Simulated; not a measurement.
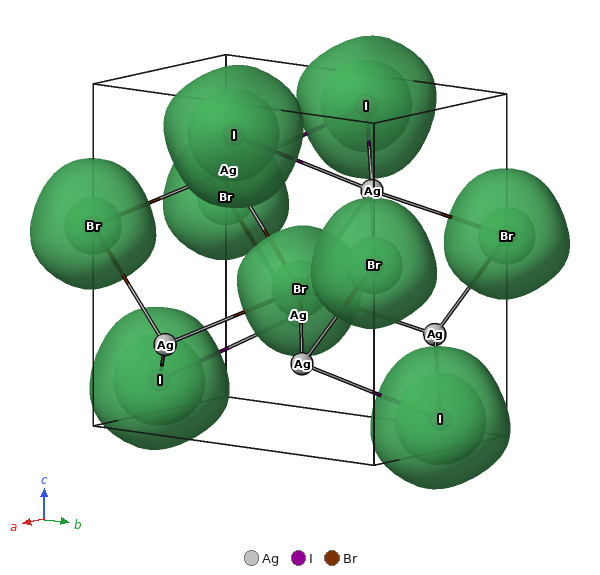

The picture shows: Ag2IBr. Isosurface of the ELF at 0.65 (green), seen at an oblique angle. Core shells are left out. Sticks mark near contacts.

Space group Pmmn (the symbol depends on the tolerance); built by placing these elements on a known structure type; computed pressure about −3 GPa in this cell.

Level of theory: DFT, PAW plane waves, r2SCAN.

Core electrons are frozen (PAW), and the valence fields are smoothed inside the atomic spheres.

Q: What do the ELF domains correspond to?

A: The surface consists of two regions wrapped around Br (the valence shell of each) and two regions wrapped around I (the valence shell of each), counted in one cell of 8 atoms. Any copies at cell faces, edges or corners count once.

Values along some short contacts:
Ag–Br (2.98 Å): the ELF is about 0.15 at the midpoint. Ag–I (3.16 Å): the ELF is about 0.25 at the midpoint and 0.10 at its lowest between the atoms.

Time and hardware: the run behind this (8 atoms in its input) took 4 min of wall time on one thread (processor not recorded). The program was a development build.
